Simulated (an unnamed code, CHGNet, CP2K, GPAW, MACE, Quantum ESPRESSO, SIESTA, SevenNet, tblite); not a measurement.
# GPAW runs on random packing of Ge16S84 (at. %) (83 atoms)

Wanted: GPAW inputs and outputs for random packing of Ge16S84 (at. %) (83 atoms), checked against a plane-wave reference.

Calculated with GPAW 26.7.0; the method is named at each step.

## (1) Starting point

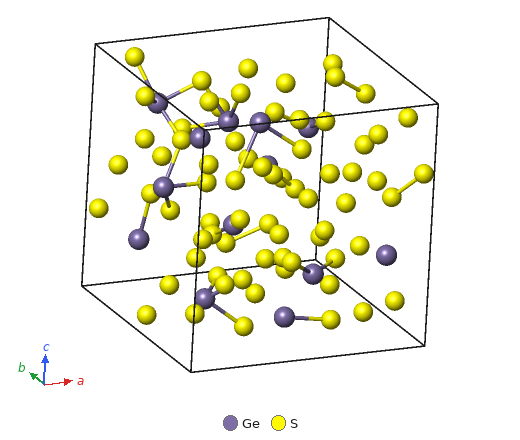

Start, viewed slightly off an axis; germanium purple, sulfur yellow. Bonds to atoms that aren't drawn are left out.

The cell holds 83 atoms: 13 Ge and 70 S. Its edges and angles: a = 12.944 Å, b = 12.944 Å, c = 12.944 Å, α = 90.0°, β = 90.0°, γ = 90.0°. 83 atoms (13 Ge, 70 S) packed at random in a cube at 2.44 g/cm³ and pushed apart as soft spheres; a start for melting by ab initio MD, not an equilibrated structure. Then every atom was moved at random, 0.03 Å r.m.s. a Cartesian component.

The yardstick, on the same geometry:

* method: Kohn-Sham DFT, PBE, SSSP efficiency 1.3.0 pseudopotentials, plane waves (Quantum ESPRESSO 7.5); sssp-pbe-1.3.0-efficiency, cutoffs 45/360 Ry, Γ point
* r.m.s. force component: 0.8105 eV/Å
* longest force: 3.02 eV/Å
* pressure: -6.826 GPa
* time: 17 min on 4 MPI ranks of Intel Xeon Platinum 8259CL at 2.50GHz (Skylake/Cascade Lake), shared host
* CPU time: 67 min

## (2) PBE, LCAO dzp, h 0.2 Å

Method: Kohn-Sham DFT, PBE, PAW, atomic orbitals (dzp).

File run.py:

```python
import numpy as np
from ase.io import read
from gpaw import GPAW, FermiDirac

atoms = read("structure.xyz")
atoms.calc = GPAW(
    mode="lcao",
    basis="dzp",
    h=0.2,
    xc="PBE",
    kpts={"size": (1, 1, 1), "gamma": True},
    occupations=FermiDirac(0.05),
    maxiter=200,
    symmetry={"point_group": False},
    txt="gpaw.txt",
)
energy = atoms.get_potential_energy(force_consistent=True)
forces = atoms.get_forces()
print(f"energy {energy:.6f} eV")
print("forces (eV/A)")
for i, (a, f) in enumerate(zip(atoms, forces)):
    print(f"{i:4d} {a.symbol:2s} {f[0]:10.5f} {f[1]:10.5f} {f[2]:10.5f}")
print(f"Fermi level {atoms.calc.get_fermi_level():.4f} eV")
for k in range(len(atoms.calc.get_ibz_k_points())):
    for s in range(atoms.calc.get_number_of_spins()):
        e = atoms.calc.get_eigenvalues(kpt=k, spin=s)
        n = np.searchsorted(e, atoms.calc.get_fermi_level())
        print(f"k {k} spin {s} levels about the Fermi level:", np.round(e[max(n - 6, 0):n], 4).tolist(), "|", np.round(e[n:n + 6], 4).tolist())
```

File structure.xyz:

```xyz
83
Lattice="12.94450 0.00000 0.00000 0.00000 12.94450 0.00000 0.00000 0.00000 12.94450" Properties=species:S:1:pos:R:3 pbc="T T T"
Ge 3.64427 1.13057 12.54969
Ge 2.06439 9.68961 10.71352
Ge 7.21954 1.44810 3.95105
Ge 7.39701 7.68424 7.49642
Ge 2.77388 4.55646 2.00963
Ge 12.02557 3.04532 3.86911
Ge 4.16036 4.56099 5.80587
Ge 10.76413 10.15561 8.29924
Ge 0.05255 0.55118 12.31980
Ge 5.67060 8.88303 9.62773
Ge 6.00754 1.98012 1.59657
Ge 1.42001 7.18523 7.18251
Ge 2.52987 11.92396 2.58657
S 10.61928 12.53105 4.76901
S 1.92821 0.64231 4.24955
S 12.64794 8.72162 6.21582
S 4.60488 2.54994 9.56508
S 1.78129 2.91329 9.86979
S 12.74231 7.61939 2.66773
S 12.60108 0.49021 9.07151
S 7.66586 6.48545 4.23091
S 7.90404 5.36472 10.73837
S 12.31501 10.94224 11.24437
S 11.68047 5.73532 11.57730
S 2.10905 0.46924 9.86345
S 5.20136 9.38735 4.08088
S 6.89372 7.25759 0.88372
S 8.61573 9.68805 9.51473
S 0.15287 5.70231 1.02197
S 1.27387 10.97952 12.81104
S 10.28363 6.68247 4.08671
S 6.98343 11.08761 2.20768
S 0.99504 1.94478 2.32431
S 9.70941 12.06039 0.72256
S 11.56850 1.87087 7.44179
S 7.00168 12.63810 8.89106
S 2.94565 9.00031 1.14391
S 4.28372 9.34813 11.78493
S 9.28418 8.25911 5.85998
S 5.92651 0.89097 10.96464
S 8.06404 4.21758 6.91573
S 4.75037 6.10424 9.65129
S 2.66903 5.05729 12.37947
S 4.04140 6.70163 4.54261
S 4.53498 6.80661 2.21726
S 3.95778 7.46017 7.06122
S 6.04379 4.23363 8.41121
S 9.24600 3.15936 3.95493
S 7.79479 11.31246 11.36475
S 2.60042 8.66116 5.28692
S 3.93396 10.53993 8.85973
S 11.61406 9.86449 2.47861
S 8.32914 8.04850 11.68474
S 5.33663 0.13799 5.26207
S 10.55184 7.82586 9.47952
S 2.57311 7.76424 9.37803
[... 23 atom lines left out ...]
S 0.09178 11.69497 4.59141
S 1.47943 3.16118 4.83205
S 9.74333 5.32174 12.83098
S 8.96277 10.37618 3.26344
```

The run is started by

```sh
$ OMP_NUM_THREADS=1 python run.py > output.txt
```

Output:

```text
energy -255.598410 eV
forces (eV/A)
   0 Ge    1.12099    0.26479   -0.77418
   1 Ge   -0.21768    0.10051    0.29130
   2 Ge   -0.20347   -0.28097    0.67313
   3 Ge    0.25334    0.72937   -0.66648
   4 Ge    0.58709    0.56582   -0.90320
   5 Ge    0.19474   -0.39911   -1.34668
   6 Ge    0.06429   -0.80794   -0.54094
   7 Ge    0.15719   -0.83437    0.25517
   8 Ge   -1.01461   -0.29810   -0.43529
   9 Ge   -0.10311   -0.15993    0.10307
  10 Ge   -0.11816    0.59114   -0.57945
  11 Ge   -0.97727   -0.16369   -0.14632
  12 Ge    0.36248   -0.53879    0.28423
  13 S     1.54334    0.05443   -1.89755
  14 S     0.29938   -1.12733   -1.47990
  15 S     0.56525    1.01592    0.99873
  16 S     1.00767   -0.69263    0.10580
  17 S    -1.11764   -0.73011    0.92113
  18 S    -1.11904   -0.35645   -1.43823
  19 S    -0.34634    0.35557   -1.07299
  20 S     1.27749   -0.28989    0.18701
  21 S     0.64044    0.90994    0.86976
  22 S     1.15880    0.72561    0.81551
  23 S    -1.03839   -0.35744    0.15386
[...]
75 S    -1.34643    1.02893    0.26356
  76 S     0.65104    0.16883    0.35955
  77 S    -0.54773   -0.78126   -0.38352
  78 S     2.12191   -0.46630    0.67300
  79 S    -1.07462    0.41527    0.13006
  80 S    -0.32376    0.59110    1.42654
  81 S     0.45903   -0.57570   -0.93637
  82 S    -2.06278    0.80441   -1.64321
Fermi level 2.8998 eV
k 0 spin 0 levels about the Fermi level: [2.7633, 2.8133, 2.8241, 2.8291, 2.8533, 2.8699] | [2.9039, 2.957, 2.9697, 2.9936, 2.9985, 3.0196]
```

gpaw.txt:

```text
Input parameters:
  mode=LCAO(),
  basis={'default': 'dzp'},
  h=0.2,
  kpts=MonkhorstPack(size=(1, 1, 1), gamma=True),
  maxiter=200,
  occupations=Occupations(name='fermi-dirac', width=0.05, fixmagmom=False),
  symmetry=Symmetry(point_group=False),
  xc=XC(name='PBE')
Unit cell  # Å
| periodic |         x |         y |         z |   lengths |    angles |
|----------|-----------|-----------|-----------|-----------|-----------|
|      yes | 12.944500 |  0.000000 |  0.000000 | 12.944500 | 90.000000 |
|      yes |  0.000000 | 12.944500 |  0.000000 | 12.944500 | 90.000000 |
|      yes |  0.000000 |  0.000000 | 12.944500 | 12.944500 | 90.000000 |
Number of symmetries: 1
Symmetry operations  # r_c * U_cc + t_c -> r_c
|   | kind |            matrix            |
|---|------|------------------------------|
| 0 |  E   |  1, 0, 0,  0, 1, 0,  0, 0, 1 |
BZ-sampling:
  Number of BZ points: 1
  Number of IBZ points: 1
  Monkhorst-Pack size: [1, 1, 1]
  Monkhorst-Pack shift: [0, 0, 0]
[... lines left out ...]
  Fermi-Dirac:
[... lines left out ...]
    Stencil: 6*3+1=19 point O(h^6) finite-difference Laplacian
xc functional:
  name: PBE with 2 nearest neighbor stencil
interpolation: tri-quintic # 5. degree polynomial
convergence criteria:
- Maximum [total energy] change in last 3 cyles: 0.0005 eV / valence electron
- Maximum integral of absolute [dens]ity change: 0.0001 electrons / valence electron
- Maximum integral of absolute [eigenst]ate change: 4e-08 eV^2 / valence electron
maximum number of iterations: 200
SCF iterations
|iter     |      energy | eigst |  dens |
|---------|-------------|-------|-------|
|iter:   1| -268.841843 |      c|       |
|iter:   2| -263.446752 |      c| -1.02 |
|iter:   3| -271.183703 |      c| -1.09 |
|iter:   4| -261.404836 |      c| -1.05 |
[...]
|iter:   9| -255.496173 |      c| -1.76 |
|iter:  10| -255.433419 |      c| -1.89 |
|iter:  11| -255.393470c|      c| -1.97 |
|iter:  12| -255.332994c|      c| -2.04 |
|iter:  13| -255.333868c|      c| -2.18 |
[...]
|iter:  27| -255.259479c|      c| -3.88 |
|iter:  28| -255.259571c|      c| -3.90 |
|iter:  29| -255.259571c|      c| -4.14c|
Converged in 29 steps
Energy contributions relative to reference atoms: (reference = -1502302.684911)
Energy contributions:
  Kinetic:          51.613993
  Coulomb:        -107.958938
  Zero:              3.095615
  External:          0.000000
  Xc:             -201.671403
  Entropy:          -0.677677
  Spinorbit:         0.000000
  ----------------------------
  Free energy:    -255.598410
  Extrapolated:   -255.259571
dipole moment: (-23.188496, -77.334982, 61.477824)  # |e|*Ang
Fermi level: 2.900
Eigenvalues  # (at kpt = [0.000, 0.000, 0.000])
| band index |      eig [eV] | occ [0-2] |
|------------|---------------|-----------|
|          0 |       -12.614 |     2.000 |
|        ... |               |           |
|        228 |         2.718 |     1.948 |
|        229 |         2.759 |     1.886 |
[...]
|        243 |         3.079 |     0.054 |
|        ... |               |           |
|        287 |         4.665 |     0.000 |
Gap: 0.034 eV
Transition (v -> c):
  (s=0, k=0, n=235, [0.00, 0.00, 0.00]) -> (s=0, k=0, n=236, [0.00, 0.00, 0.00])
No difference between direct/indirect transitions
```

Banners, paths, timers and routine set-up lines are dropped from the logs unmarked, and long logs keep their key lines alone; longer cuts are marked.

Numbers from this run, and their distance from the reference:

```
r.m.s. force component                  : 0.7484 eV/Å
r.m.s. difference of force components   : 127.6 meV/Å
longest difference of force vectors     : 402.9 meV/Å
force difference over r.m.s. force      : 15.74 %
slope of forces against the reference's : 0.914
correlation of force components         : 0.9898
```

Length of the force difference by element (eV/Å):

| element | atoms | mean | most |
| --- | --- | --- | --- |
| Ge | 13 | 0.20 | 0.34 |
| S | 70 | 0.21 | 0.40 |

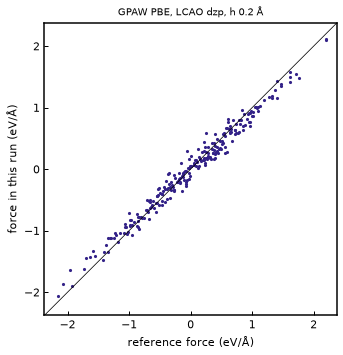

Force components against those of the reference; the line marks equality.

A closer look about S83, which bears the longest force: 9 atoms, nearest first, numbered in the order of the input, with positions taken from that point.

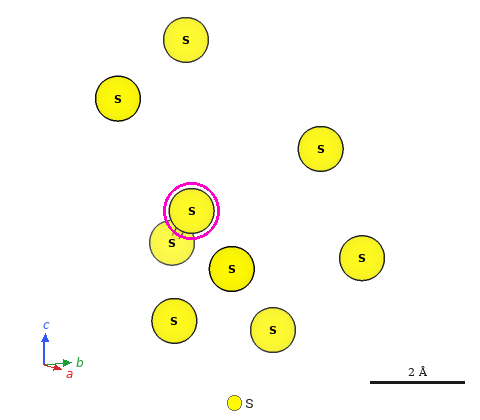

The atoms of the table, within 3.8 Å (arrows a, b, c point along x, y, z); some may hide others; the central atom is ringed.

| atom | x | y | z | distance (Å) | Fx | Fy | Fz (eV/Å) |
| --- | --- | --- | --- | --- | --- | --- | --- |
| S83 | 0.00 | 0.00 | 0.00 | 0.00 | -2.06 | 0.80 | -1.64 |
| S32 | -1.98 | 0.71 | -1.06 | 2.35 | 1.16 | -1.18 | 2.10 |
| S74 | 0.70 | -0.73 | -2.22 | 2.44 | 0.64 | -0.25 | 0.70 |
| S52 | 2.65 | -0.51 | -0.78 | 2.81 | 0.57 | -0.07 | 0.21 |
| S14 | 1.66 | 2.15 | 1.51 | 3.11 | 1.54 | 0.05 | -1.90 |
| S34 | 0.75 | 1.68 | -2.54 | 3.14 | 0.21 | 0.79 | -0.93 |
| S39 | 0.32 | -2.12 | 2.60 | 3.37 | 0.02 | -0.33 | -0.23 |
| S61 | -1.17 | 0.38 | 3.49 | 3.70 | 0.12 | -0.52 | 0.95 |
| S58 | 2.33 | 2.89 | -0.78 | 3.79 | -0.52 | -0.43 | 1.39 |

Atoms are counted from 1 here, from 0 in the log.

Forces lie 16 % from the reference's.

## (3) PBE, LCAO szp(dzp), h 0.2 Å

Method: Kohn-Sham DFT, PBE, PAW, atomic orbitals (szp(dzp)).

Edit run.py of step 2 so:

```diff
@@ -7,3 +7,3 @@
     mode="lcao",
-    basis="dzp",
+    basis="szp(dzp)",
     h=0.2,
```

structure.xyz is that of step 2.

Output:

```text
energy -245.167026 eV
forces (eV/A)
   0 Ge    0.97165    0.26793   -0.72456
   1 Ge   -0.37389    0.63552    0.00539
   2 Ge   -0.10263   -0.71340    0.92272
   3 Ge    0.07670    0.57216   -0.63655
   4 Ge    0.30949    0.56068   -0.76482
   5 Ge    0.03083   -0.34416   -1.37479
[...]
80 S    -0.06580    0.85779    1.34993
  81 S    -0.03380   -0.60945   -0.67978
  82 S    -1.82358    0.84567   -1.11624
Fermi level 3.0615 eV
k 0 spin 0 levels about the Fermi level: [2.928, 2.983, 2.9833, 2.9914, 3.0176, 3.0347] | [3.0647, 3.1163, 3.1338, 3.1481, 3.1609, 3.1738]
```

gpaw.txt:

```text
Input parameters:
  mode=LCAO(),
  basis={'default': 'szp(dzp)'},
  h=0.2,
  kpts=MonkhorstPack(size=(1, 1, 1), gamma=True),
  maxiter=200,
  occupations=Occupations(name='fermi-dirac', width=0.05, fixmagmom=False),
[... lines left out ...]
  Fermi-Dirac:
[... lines left out ...]
convergence criteria:
- Maximum [total energy] change in last 3 cyles: 0.0005 eV / valence electron
[... lines left out ...]
Converged in 29 steps
[... lines left out ...]
  Free energy:    -245.167026
[... lines left out ...]
Fermi level: 3.062
[... lines left out ...]
|        ... |               |           |
|        287 |         4.811 |     0.000 |
Gap: 0.030 eV
Transition (v -> c):
  (s=0, k=0, n=235, [0.00, 0.00, 0.00]) -> (s=0, k=0, n=236, [0.00, 0.00, 0.00])
No difference between direct/indirect transitions
```

Compared with the plane-wave run:

| Item | Value |
| --- | --- |
| r.m.s. force component | 0.704 eV/Å |
| r.m.s. difference of force components | 293.7 meV/Å |
| longest difference of force vectors | 1067 meV/Å |
| force difference over r.m.s. force | 36.24 % |
| slope of forces against the reference's | 0.8116 |
| correlation of force components | 0.9343 |

This is a coarse setting, run to see what it loses.

Against the first run (16 %), the force difference from the reference is 36 %, with 747 basis functions against 1079: the smaller basis costs accuracy.

## (4) PBE, LCAO dzp, h 0.2 Å, other mixer settings

Method: Kohn-Sham DFT, PBE, PAW, atomic orbitals (dzp).

Edit run.py of step 3 so:

```diff
@@ -2,3 +2,3 @@
 from ase.io import read
-from gpaw import GPAW, FermiDirac
+from gpaw import GPAW, FermiDirac, Mixer
 
@@ -7,3 +7,3 @@
     mode="lcao",
-    basis="szp(dzp)",
+    basis="dzp",
     h=0.2,
@@ -12,2 +12,3 @@
     occupations=FermiDirac(0.05),
+    mixer=Mixer(0.1, 5, 50),
     maxiter=200,
```

structure.xyz is that of step 3.

Output:

```text
energy -255.598397 eV
forces (eV/A)
   0 Ge    1.11691    0.26664   -0.77154
   1 Ge   -0.21842    0.10138    0.29181
   2 Ge   -0.20208   -0.27929    0.67342
   3 Ge    0.25339    0.72511   -0.66385
   4 Ge    0.58396    0.56757   -0.90141
   5 Ge    0.19252   -0.39719   -1.34526
   6 Ge    0.06276   -0.80879   -0.53809
   7 Ge    0.16178   -0.83010    0.25435
   8 Ge   -1.01519   -0.29926   -0.43272
   9 Ge   -0.10153   -0.16012    0.10287
  10 Ge   -0.11832    0.59103   -0.58095
  11 Ge   -0.97681   -0.16880   -0.14654
  12 Ge    0.36240   -0.53914    0.27987
  13 S     1.54273    0.05380   -1.89580
  14 S     0.29563   -1.11958   -1.47679
  15 S     0.56042    1.01445    0.99798
  16 S     1.00619   -0.68975    0.10595
  17 S    -1.12196   -0.72691    0.92096
  18 S    -1.11814   -0.35515   -1.43912
  19 S    -0.34636    0.36244   -1.07264
  20 S     1.27774   -0.29247    0.18636
  21 S     0.64244    0.90838    0.87205
  22 S     1.15658    0.72280    0.81744
  23 S    -1.03521   -0.36379    0.15381
[...]
75 S    -1.34875    1.02996    0.27114
  76 S     0.64614    0.17051    0.35949
  77 S    -0.55321   -0.78145   -0.38040
  78 S     2.12176   -0.46701    0.67295
  79 S    -1.07597    0.41462    0.13239
  80 S    -0.32120    0.58267    1.42283
  81 S     0.45653   -0.57966   -0.93948
  82 S    -2.05953    0.80238   -1.64179
Fermi level 2.8997 eV
k 0 spin 0 levels about the Fermi level: [2.7633, 2.8132, 2.8242, 2.8289, 2.8532, 2.8699] | [2.9037, 2.9569, 2.9694, 2.9935, 2.9985, 3.0196]
```

gpaw.txt:

```text
Input parameters:
  mode=LCAO(),
  basis={'default': 'dzp'},
  h=0.2,
  kpts=MonkhorstPack(size=(1, 1, 1), gamma=True),
  maxiter=200,
  mixer=Pulay(name='pulay', nmaxold=5, beta=0.1, weight=50, sigma=0.015, g_ss=None),
  occupations=Occupations(name='fermi-dirac', width=0.05, fixmagmom=False),
  symmetry=Symmetry(point_group=False),
  xc=XC(name='PBE')
Unit cell  # Å
[... lines left out ...]
  Fermi-Dirac:
[... lines left out ...]
convergence criteria:
- Maximum [total energy] change in last 3 cyles: 0.0005 eV / valence electron
[... lines left out ...]
Converged in 44 steps
[... lines left out ...]
  Free energy:    -255.598397
  Extrapolated:   -255.259553
dipole moment: (-23.189700, -77.333699, 61.476862)  # |e|*Ang
Fermi level: 2.900
Eigenvalues  # (at kpt = [0.000, 0.000, 0.000])
| band index |      eig [eV] | occ [0-2] |
|------------|---------------|-----------|
|          0 |       -12.614 |     2.000 |
|        ... |               |           |
|        228 |         2.718 |     1.949 |
|        229 |         2.759 |     1.886 |
[...]
|        243 |         3.079 |     0.054 |
|        ... |               |           |
|        287 |         4.665 |     0.000 |
Gap: 0.034 eV
Transition (v -> c):
  (s=0, k=0, n=235, [0.00, 0.00, 0.00]) -> (s=0, k=0, n=236, [0.00, 0.00, 0.00])
No difference between direct/indirect transitions
```

Compared with the plane-wave run:

```
r.m.s. force component                          : 0.7477 eV/Å
r.m.s. difference of force components           : 127.5 meV/Å
longest difference of force vectors             : 398.5 meV/Å
force difference over r.m.s. force              : 15.73 %
slope of forces against the reference's         : 0.9132
correlation of force components                 : 0.9899
energy less the same-level run's                : 0.0002 meV/atom
r.m.s. force difference from the same-level run : 2.893 meV/Å
```

Against the first run (16 %), the force difference from the reference is 16 % (44 SCF steps against 29): another solver or mixer reaches the same state.

(Continued in part 2 of 2.)

[Also dropped from logs without a mark: logging warnings of Python, and SIESTA's first energy breakdown and zero terms.]

[Logs are printed without paths, hosts, clocks, repeated set-up lines and the standing remarks that a program may print on its own settings, such as how far it seeks lower states.]

[Hosts, paths, dates, database ids (printed as entryN), source tags and the programs' standing remarks are cut or masked in the printed files.]
